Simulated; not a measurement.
C2H8OSi2 (SMILES O=CC([SiH3])[SiH3])

```yaml
atoms:
  - { symbol: O, position_ang: [-2.1701, -0.4216, 0.7072] }
  - { symbol: C, position_ang: [-1.2965, 0.3603, 0.9836] }
  - { symbol: C, position_ang: [0.1027, 0.2531, 0.4903] }
  - { symbol: Si, position_ang: [0.6247, -1.5544, 0.2830] }
  - { symbol: Si, position_ang: [0.2479, 1.1652, -1.1644] }
  - { symbol: H, position_ang: [-1.5133, 1.2362, 1.6316] }
  - { symbol: H, position_ang: [0.7833, 0.7786, 1.1701] }
  - { symbol: H, position_ang: [0.0507, -2.1362, -0.9542] }
  - { symbol: H, position_ang: [0.1991, -2.3431, 1.4651] }
  - { symbol: H, position_ang: [2.1077, -1.5801, 0.1768] }
  - { symbol: H, position_ang: [-0.6664, 0.5478, -2.1541] }
  - { symbol: H, position_ang: [1.6533, 1.0605, -1.6337] }
  - { symbol: H, position_ang: [-0.1027, 2.5991, -0.9865] }
```

Geometry: PBE0-D4/def2-TZVP.

Level of theory: RKS PBE0-D4/def2-TZVPP.

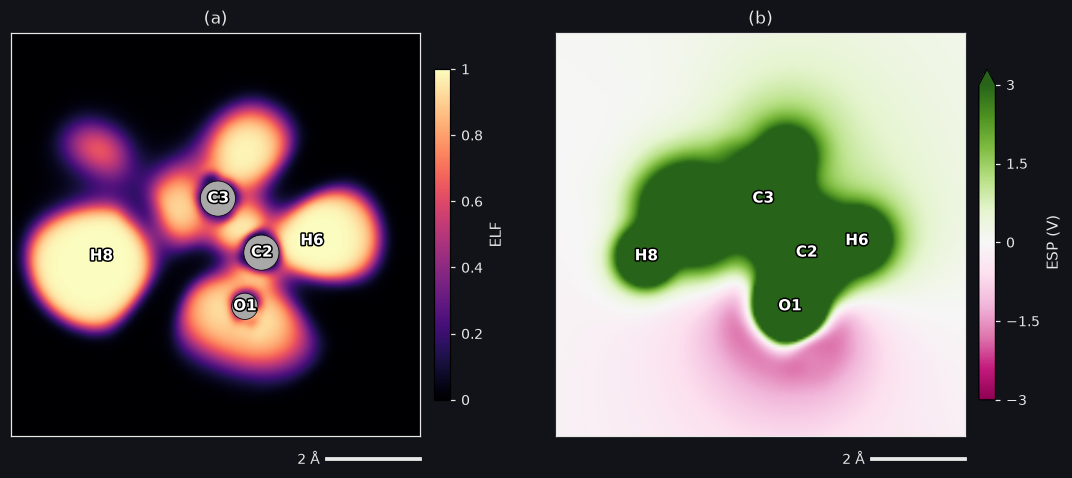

Figure 1. (a) ELF; (b) molecular electrostatic potential on the plane of atoms O1, C2 and H6. Grey discs cover the atomic cores in the ELF map.

Q: What do the fields say about this system?

A: Atoms in the plane: O, C and H.
C–O (1.20 Å): the ELF peaks at about 0.85 between the atoms (a short, multiple covalent bond).
C–C (1.49 Å): the ELF peaks at about 0.95 between the atoms, as expected for a covalent bond.
C–H (1.11 Å): the ELF climbs to about 1 towards the hydrogen, as it does in any bond to H; a covalent bond by its length.
The ELF also peaks beside O1, away from the bonds: lone-pair regions.
In this plane, outside the dense part of the molecule, the potential is most negative (−1.8 V) near O1.

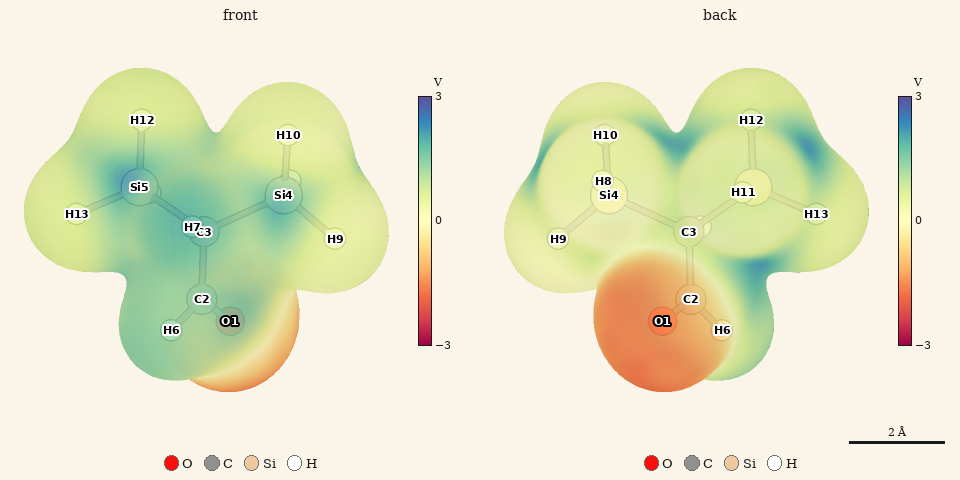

Figure 2. The electrostatic potential painted on the density surface at 0.004 e/bohr³, seen from the front and from behind; red is negative and blue positive.

Q: Where is the surface potential most negative and most positive?

A: The most negative region (about −1.7 V) lies over O1, the most positive (about +2.1 V) over Si5. O1 is a likely acceptor of a hydrogen bond.

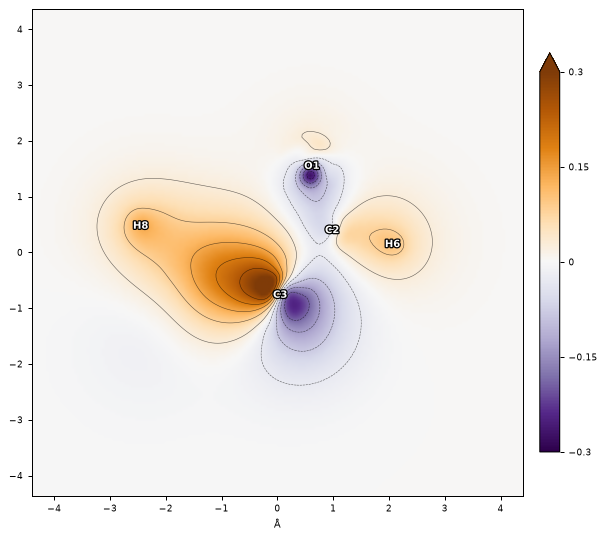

Figure 3. The HOMO−1 on the plane of atoms C3, C2 and H6 (values in Å⁻³ᐟ²; the overall sign is arbitrary).

Q: What is the character of this orbital?

A: It lies mainly on C3 (about 30 %), Si4 (about 15 %), Si5 (about 15 %), O1 (about 10 %), H13 (about 10 %) and H9 (about 10 %). Its energy is −8.95 eV.

Cost: the PBE0-D4/def2-TZVPP single point behind this (13 atoms in its input) took 3.8 s of wall time on 4 threads of Arm Neoverse V2. Command: `dft run in.yaml --threads 4 --pin off --events-out ev --progress --plain --max-ram 10444MiB`. The host was shared with other jobs. The program was a development build.
